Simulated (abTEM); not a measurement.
# Simulated microscope pictures of WO₃ along [001]

WO₃ (space group Pm3̄m, No. 221), a = 3.830 Å. Multislice simulation (abTEM) with 300 keV electrons focused to a probe of 18 mrad half-angle, through 31 Å of crystal along [001], averaged over 2 snapshots of vibrating atoms. The potential is that of free atoms plus the change by bonding from a PBE density from GPAW (a 550 eV cutoff and 5 × 5 × 5 k-points). The annular bright-field detector collects from 9 to 18 mrad. Symbols in the lower left quarter mark the atom columns.

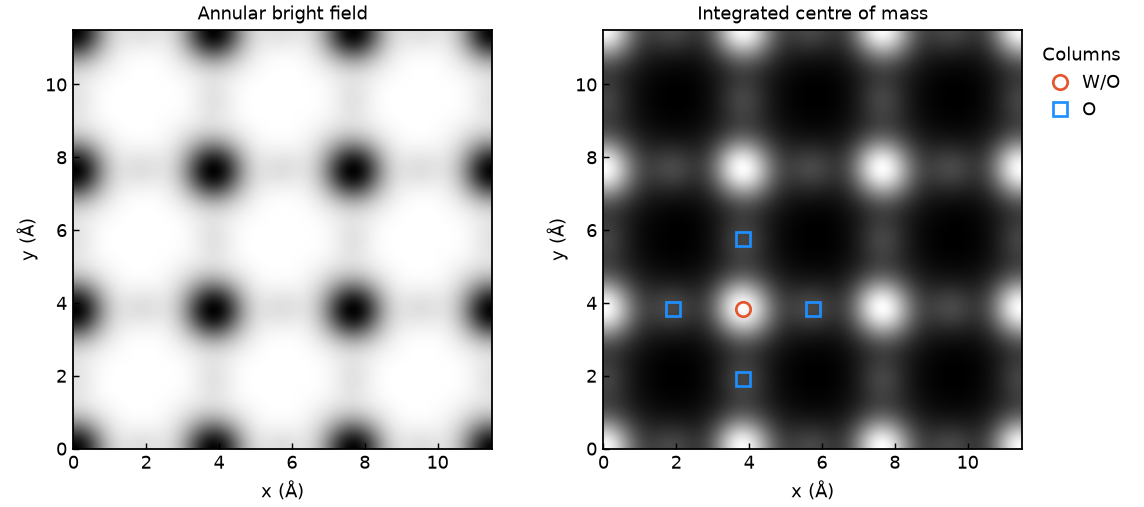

In the annular bright field atoms are dark: the W/O column lies about 42 % under the open gap and O about 5 %. The integrated centre-of-mass signal is built from the deflection of the beam and is bright on the atoms; here the W/O column is the brightest and O the faintest of the columns. In the length of one repeat the W/O column holds two atoms and the O column one.

The run says nothing on whether this crystal structure is the stable one.

Measured cost: 20 s on 1 thread of Arm Neoverse V1, shared host (abTEM, STEM image, WO3).
